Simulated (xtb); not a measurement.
# Run report: AlNH₃SF, frequency calculation

AlNH₃SF, SMILES [NH2][Al]([F])[SH], computed with GFN2-xTB (xtb 6.7.1).

The geometry was optimised with GFN2-xTB.

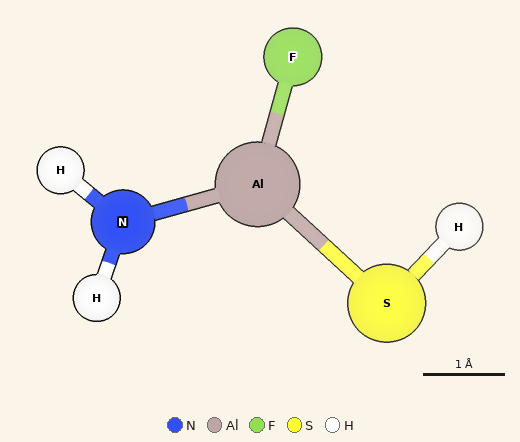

*The structure (ball-and-stick view, seen at a tilt). Sticks mark near contacts.*

## Input file (input.xyz)
```
7

N     -0.868652     0.826258     0.845563
Al     0.372978    -0.122800     0.021308
F      1.897085    -0.286975     0.641888
S     -0.013919    -1.145982    -1.872961
H     -0.743366     1.317384     1.719471
H     -1.813533     0.962736     0.517603
H      1.230506    -1.618721    -1.918572
```

## File .CHRG
```
0
```

## File .UHF
```
0
```

## File input.inp
```
$hess
   sccacc=0.005
$end
```

Hardware: 1 thread of Intel Xeon @ 2.70GHz, 189 GiB of memory available, shared host.

Run as:
```bash
xtb --gfn 2 -I input.inp --hess -P 1 -- input.xyz | tee run.log
```

## Output
```
* xtb version 6.7.1
   ID    Z sym.   atoms
    1    7 N      1
    2   13 Al     2
    3    9 F      3
    4   16 S      4
    5    1 H      5-7

           -------------------------------------------------
          |                Calculation Setup                |
           -------------------------------------------------

          program call               : xtb --gfn 2 -I input.inp --hess -P 1 -- input.xyz
          coordinate file            : input.xyz
          omp threads                :                     1

           -------------------------------------------------
          |                 G F N 2 - x T B                 |
           -------------------------------------------------

      * Hamiltonian:
        H0-scaling (s, p, d)           1.850000    2.230000    2.230000
        zeta-weighting                 0.500000
      * Dispersion:
        s8                             2.700000
        a1                             0.520000
        a2                             5.000000
        s9                             5.000000
      * Repulsion:
        kExp                           1.500000    1.000000
        rExp                           1.000000
      * Coulomb:
        alpha                          2.000000
        third order                    shell-resolved
        anisotropic                    true
        a3                             3.000000
        a5                             4.000000
        cn-shift                       1.200000
        cn-exp                         4.000000
        max-rad                        5.000000

          ...................................................
          :                      SETUP                      :
          :.................................................:
          :  # basis functions                  31          :
          :  # atomic orbitals                  29          :
          :  # shells                           13          :
          :  # electrons                        24          :
          :  max. iterations                   250          :
          :  Hamiltonian                  GFN2-xTB          :
          :  restarted?                      false          :
          :  GBSA solvation                  false          :
          :  PC potential                    false          :
          :  electronic temp.          300.0000000     K    :
          :  accuracy                    1.0000000          :
          :  -> integral cutoff          0.2500000E+02      :
          :  -> integral neglect         0.1000000E-07      :
          :  -> SCF convergence          0.1000000E-05 Eh   :
          :  -> wf. convergence          0.1000000E-03 e    :
          :  Broyden damping             0.4000000          :
          :  net charge                          0          :
          :  unpaired electrons                  0          :
          ...................................................

 iter      E             dE          RMSdq      gap      omega  full diag
   1    -13.6432156 -0.136432E+02  0.157E+01    3.68       0.0  T
   2    -13.6985397 -0.553242E-01  0.794E+00    4.15       1.0  T
   3    -13.7196983 -0.211586E-01  0.492E+00    3.81       1.0  T
   4    -13.7254894 -0.579113E-02  0.117E+00    3.68       1.0  T
   5    -13.7226027  0.288674E-02  0.117E+00    4.07       1.0  T
   6    -13.7261387 -0.353601E-02  0.544E-01    3.92       1.0  T
   7    -13.7268956 -0.756931E-03  0.151E-01    3.83       1.0  T
   8    -13.7268774  0.182412E-04  0.107E-01    3.80       1.0  T
   9    -13.7269036 -0.262468E-04  0.212E-02    3.82       1.8  T
  10    -13.7269037 -0.775992E-07  0.492E-03    3.82       7.7  T
  11    -13.7269037 -0.318900E-07  0.131E-03    3.82      28.8  T
  12    -13.7269037 -0.122231E-08  0.653E-04    3.82      57.8  T
  13    -13.7269037 -0.141794E-08  0.590E-05    3.82     640.1  T

   *** convergence criteria satisfied after 13 iterations ***

         #    Occupation            Energy/Eh            Energy/eV
      -------------------------------------------------------------
         1        2.0000           -0.7992456             -21.7486
       ...           ...                  ...                  ...
         6        2.0000           -0.5059677             -13.7681
         7        2.0000           -0.5012637             -13.6401
         8        2.0000           -0.4923863             -13.3985
         9        2.0000           -0.4772031             -12.9854
        10        2.0000           -0.4210394             -11.4571
        11        2.0000           -0.4048099             -11.0154
        12        2.0000           -0.3972060             -10.8085 (HOMO)
        13                         -0.2567660              -6.9870 (LUMO)
        14                         -0.1607323              -4.3737
        15                         -0.1488309              -4.0499
        16                         -0.0898263              -2.4443
        17                         -0.0564364              -1.5357
       ...                                ...                  ...
        29                          1.1488183              31.2609
      -------------------------------------------------------------
                  HL-Gap            0.1404400 Eh            3.8216 eV
             Fermi-level           -0.3269860 Eh           -8.8977 eV

 SCC (total)                   0 d,  0 h,  0 min,  0.005 sec
 SCC setup                      ...        0 min,  0.000 sec (  1.700%)
 Dispersion                     ...        0 min,  0.000 sec (  0.576%)
 classical contributions        ...        0 min,  0.000 sec (  0.231%)
 integral evaluation            ...        0 min,  0.001 sec ( 15.390%)
 iterations                     ...        0 min,  0.003 sec ( 54.886%)
 molecular gradient             ...        0 min,  0.001 sec ( 25.693%)
 printout                       ...        0 min,  0.000 sec (  1.374%)

         :::::::::::::::::::::::::::::::::::::::::::::::::::::
         ::                     SUMMARY                     ::
         :::::::::::::::::::::::::::::::::::::::::::::::::::::
         :: total energy             -13.638679411393 Eh    ::
         :: gradient norm              0.000079668002 Eh/a0 ::
         :: HOMO-LUMO gap              3.821566682250 eV    ::
         ::.................................................::
         :: SCC energy               -13.726902083280 Eh    ::
         :: -> isotropic ES            0.062273119405 Eh    ::
         :: -> anisotropic ES          0.001301416241 Eh    ::
         :: -> anisotropic XC          0.000790258017 Eh    ::
         :: -> dispersion             -0.003194584552 Eh    ::
         :: repulsion energy           0.088222671887 Eh    ::
         :: add. restraining           0.000000000000 Eh    ::
         :: total charge              -0.000000000000 e     ::
         :::::::::::::::::::::::::::::::::::::::::::::::::::::

           -------------------------------------------------
          |                Numerical Hessian                |
           -------------------------------------------------
step length          :   0.00500
SCC accuracy         :   0.00500
Hessian scale factor :   1.00000
frozen atoms in %    :   0.00000    0
RMS gradient         :   0.00008
estimated CPU  time      0.00 min

writing file <hessian>.

 projected vibrational frequencies (cm⁻¹)
eigval :       -0.00    -0.00     0.00     0.00     0.00     0.00
eigval :      119.58   155.79   183.04   230.11   259.22   361.71
eigval :      446.48   507.80   571.03   743.09   865.46  1459.19
eigval :     2378.06  3435.30  3460.32
           -------------------------------------------------
          |                Property Printout                |
           -------------------------------------------------

    * Orbital Energies and Occupations

         #    Occupation            Energy/Eh            Energy/eV
      -------------------------------------------------------------
         1        2.0000           -0.7992457             -21.7486
         2        2.0000           -0.7138009             -19.4235
         3        2.0000           -0.6033979             -16.4193
         4        2.0000           -0.5258733             -14.3097
         5        2.0000           -0.5214073             -14.1882
         6        2.0000           -0.5059677             -13.7681
         7        2.0000           -0.5012638             -13.6401
         8        2.0000           -0.4923863             -13.3985
         9        2.0000           -0.4772032             -12.9854
        10        2.0000           -0.4210394             -11.4571
        11        2.0000           -0.4048100             -11.0154
        12        2.0000           -0.3972061             -10.8085 (HOMO)
        13                         -0.2567663              -6.9870 (LUMO)
        14                         -0.1607323              -4.3737
        15                         -0.1488309              -4.0499
        16                         -0.0898263              -2.4443
        17                         -0.0564364              -1.5357
        18                         -0.0503373              -1.3697
        19                         -0.0392087              -1.0669
        20                          0.0090281               0.2457
        21                          0.0329130               0.8956
        22                          0.0582270               1.5844
        23                          0.0983493               2.6762
       ...                                ...                  ...
        29                          1.1488182              31.2609
      -------------------------------------------------------------
                  HL-Gap            0.1404398 Eh            3.8216 eV
             Fermi-level           -0.3269862 Eh           -8.8977 eV

     #   Z          covCN         q      C6AA      α(0)
     1   7 N        2.504    -0.405    30.572     8.211
     2  13 Al       2.298     0.409   109.063    22.493
     3   9 F        0.672    -0.271    12.009     4.091
     4  16 S        1.763    -0.294   153.754    20.871
     5   1 H        0.861     0.183     1.199     1.715
     6   1 H        0.861     0.182     1.202     1.717
     7   1 H        0.923     0.196     1.117     1.653

 Mol. C6AA /au·bohr⁶  :       1189.916775
 Mol. C8AA /au·bohr⁸  :      56088.968396
 Mol. α(0) /au        :         60.751647

Wiberg/Mayer (AO) data.
largest (>0.10) Wiberg bond orders for each atom

 ---------------------------------------------------------------------------
     #   Z sym  total        # sym  WBO       # sym  WBO       # sym  WBO
 ---------------------------------------------------------------------------
     1   7 N    3.260 --     2 Al   1.306     6 H    0.924     5 H    0.919
     2  13 Al   3.861 --     1 N    1.306     3 F    1.208     4 S    1.201
     3   9 F    1.287 --     2 Al   1.208
     4  16 S    2.225 --     2 Al   1.201     7 H    0.890
     5   1 H    0.967 --     1 N    0.919
     6   1 H    0.967 --     1 N    0.924
     7   1 H    0.961 --     4 S    0.890
 ---------------------------------------------------------------------------

Topologies differ in total number of bonds
Writing topology from bond orders to xtbtopo.mol

molecular dipole:
                 x           y           z       tot (Debye)
 q only:       -0.432       0.240       0.140
   full:       -0.381       0.401       0.433       1.785
molecular quadrupole (traceless):
                xx          xy          yy          xz          yz          zz
 q only:       -1.164      -2.536       1.766      -4.844       1.335      -0.602
  q+dip:        0.527      -4.147       1.863      -6.360       0.911      -2.390
   full:       -0.427      -3.020       2.752      -6.278      -0.340      -2.325

           -------------------------------------------------
          |               Frequency Printout                |
           -------------------------------------------------
 projected vibrational frequencies (cm⁻¹)
Molecule has the following symmetry elements: (sigma)
It seems to be the Cs point group
eigval :       -0.00    -0.00     0.00     0.00     0.00     0.00
eigval :      119.58   155.79   183.04   230.11   259.22   361.71
eigval :      446.48   507.80   571.03   743.09   865.46  1459.19
eigval :     2378.06  3435.30  3460.32
 reduced masses (amu)
   1: 21.40   2: 19.68   3: 23.06   4: 28.44   5: 23.88   6: 18.15   7: 17.58   8: 19.38
   9:  2.23  10: 21.12  11:  3.93  12:  3.46  13: 22.28  14:  6.16  15:  5.22  16: 21.08
  17: 20.20  18:  2.38  19:  1.93  20:  1.59  21:  2.06
 IR intensities (km·mol⁻¹)
   1:  0.20   2:  0.32   3:  0.04   4:  0.27   5:  0.56   6:  0.33   7:  3.46   8: 25.15
   9: 35.83  10: 26.16  11:  8.13  12:195.10  13:  7.70  14: 61.57  15: 38.31  16:195.37
  17:132.68  18: 36.70  19: 85.80  20:  2.79  21:  2.43
 Raman intensities (Ä⁴*amu⁻¹)
   1:  0.00   2:  0.00   3:  0.00   4:  0.00   5:  0.00   6:  0.00   7:  0.00   8:  0.00
   9:  0.00  10:  0.00  11:  0.00  12:  0.00  13:  0.00  14:  0.00  15:  0.00  16:  0.00
  17:  0.00  18:  0.00  19:  0.00  20:  0.00  21:  0.00
 output can be read by thermo (or use thermo option).
 writing <g98.out> molden fake output.
 recommended (thermochemical) frequency scaling factor: 1.0
           -------------------------------------------------
          |             Thermodynamic Functions             |
           -------------------------------------------------

cs  symmetry found (for desy threshold:  0.10E+00) used in thermo

          ...................................................
          :                      SETUP                      :
          :.................................................:
          :  # frequencies                          15      :
          :  # imaginary freq.                       0      :
          :  linear?                             false      :
          :  only rotor calc.                    false      :
          :  symmetry                               cs      :
          :  rotational number                       1      :
          :  scaling factor                  1.0000000      :
          :  rotor cutoff                   50.0000000 cm⁻¹ :
          :  imag. cutoff                  -20.0000000 cm⁻¹ :
          :.................................................:

    mode    ω/cm⁻¹     T·S(HO)/kcal·mol⁻¹    T·S(FR)/kcal·mol⁻¹   T·S(vib)
   ------------------------------------------------------------------------
       1    119.58    -0.92638 ( 97.03%)    -0.79798 (  2.97%)    -0.92257
       2    155.79    -0.77528 ( 98.95%)    -0.71968 (  1.05%)    -0.77469
       3    183.04    -0.68489 ( 99.45%)    -0.67195 (  0.55%)    -0.68482
       4    230.11    -0.55996 ( 99.78%)    -0.60420 (  0.22%)    -0.56006
       5    259.22    -0.49703 ( 99.86%)    -0.56893 (  0.14%)    -0.49713
   ------------------------------------------------------------------------

   temp. (K)  partition function   enthalpy   heat capacity  entropy
                                   cal/mol     cal/K/mol   cal/K/mol   J/K/mol
 298.15  VIB   25.7                 2561.525     15.823     15.032
         ROT  0.141E+06              888.752      2.981     26.548
         INT  0.364E+07             3450.277     18.804     41.580
         TR   0.897E+27             1481.254      4.968     39.550
         TOT                        4931.5310    23.7719    81.1297   339.4466

       T/K    H(0)-H(T)+PV         H(T)/Eh          T*S/Eh         G(T)/Eh
   ------------------------------------------------------------------------
    298.15    0.785889E-02    0.424327E-01    0.385473E-01    0.388541E-02
   ------------------------------------------------------------------------

         :::::::::::::::::::::::::::::::::::::::::::::::::::::
         ::                  THERMODYNAMIC                  ::
         :::::::::::::::::::::::::::::::::::::::::::::::::::::
         :: total free energy         -13.634794003971 Eh   ::
         ::.................................................::
         :: total energy              -13.638679411392 Eh   ::
         :: zero point energy           0.034573843350 Eh   ::
         :: G(RRHO) w/o ZPVE           -0.030688435928 Eh   ::
         :: G(RRHO) contrib.            0.003885407422 Eh   ::
         :::::::::::::::::::::::::::::::::::::::::::::::::::::

           -------------------------------------------------
          | TOTAL ENERGY              -13.638679411392 Eh   |
          | TOTAL ENTHALPY            -13.596246673091 Eh   |
          | TOTAL FREE ENERGY         -13.634794003971 Eh   |
          | GRADIENT NORM               0.000079701321 Eh/α |
          | HOMO-LUMO GAP               3.821562619599 eV   |
           -------------------------------------------------

------------------------------------------------------------------------
------------------------------------------------------------------------
 total:
 *  cpu-time:     0 d,  0 h,  0 min,  0.171 sec
 * ratio c/w:     0.997 speedup
 SCF:
 *  cpu-time:     0 d,  0 h,  0 min,  0.005 sec
 * ratio c/w:     0.999 speedup
 analytical hessian:
 *  cpu-time:     0 d,  0 h,  0 min,  0.156 sec
 * ratio c/w:     0.997 speedup
```

## File vibspectrum
```
$vibrational spectrum
#  mode     symmetry     wave number   IR intensity    selection rules
#                         cm**(-1)      (km*mol⁻¹)        IR
     1                      -0.00         0.00000          -
     2                      -0.00         0.00000          -
     3                       0.00         0.00000          -
     4                       0.00         0.00000          -
     5                       0.00         0.00000          -
     6                       0.00         0.00000          -
     7        a            119.58         3.45652         YES
     8        a            155.79        25.15143         YES
     9        a            183.04        35.83338         YES
    10        a            230.11        26.15554         YES
    11        a            259.22         8.12953         YES
    12        a            361.71       195.09760         YES
    13        a            446.48         7.69634         YES
    14        a            507.80        61.57289         YES
    15        a            571.03        38.31414         YES
    16        a            743.09       195.36867         YES
    17        a            865.46       132.68222         YES
    18        a           1459.19        36.70121         YES
    19        a           2378.06        85.79863         YES
    20        a           3435.30         2.78882         YES
    21        a           3460.32         2.42937         YES
$end
```

## Standard error
```
normal termination of xtb
```

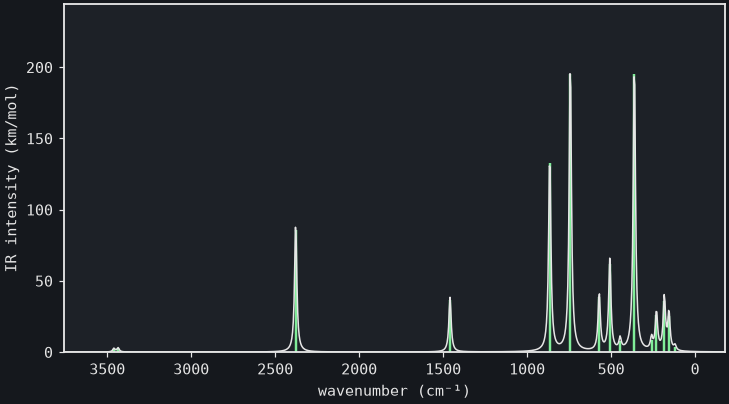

*Harmonic infrared spectrum, unscaled: sticks (degenerate modes added up, dark ones marked on the axis) with a Lorentzian envelope of 16 cm⁻¹ full width, scaled to the tallest stick.*

15 modes from 120 to 3460 cm⁻¹, none imaginary. The strongest line is at 743 cm⁻¹ (195 km/mol). All modes, in cm⁻¹ (km/mol): 120 (3.5), 156 (25), 183 (36), 230 (26), 259 (8.1), 362 (195), 446 (7.7), 508 (62), 571 (38), 743 (195), 865 (133), 1459 (37), 2378 (86), 3435 (2.8), 3460 (2.4).

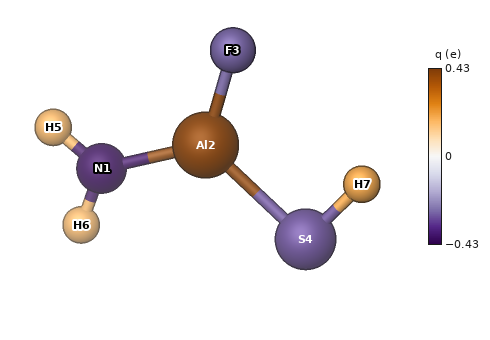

*Mulliken charges, as the colour of each atom (ball-and-stick view, seen at a tilt; atoms are numbered from 1 in the order of the input).*

By element: N −0.41, Al +0.41, F −0.27, S −0.29 and H +0.18 to +0.20 e.

## Key numbers

```tsv
quantity	value
outcome	converged
electrons treated	24
total energy	−13.638679 hartree
dispersion energy	−0.003195 hartree
basis functions	31
HOMO	−10.81 eV
LUMO	−6.99 eV
zero-point energy	0.034574 hartree
dipole moment	1.79 D
wavenumbers, lowest and highest	120 and 3460 cm⁻¹
peak memory	0.072 GiB
```
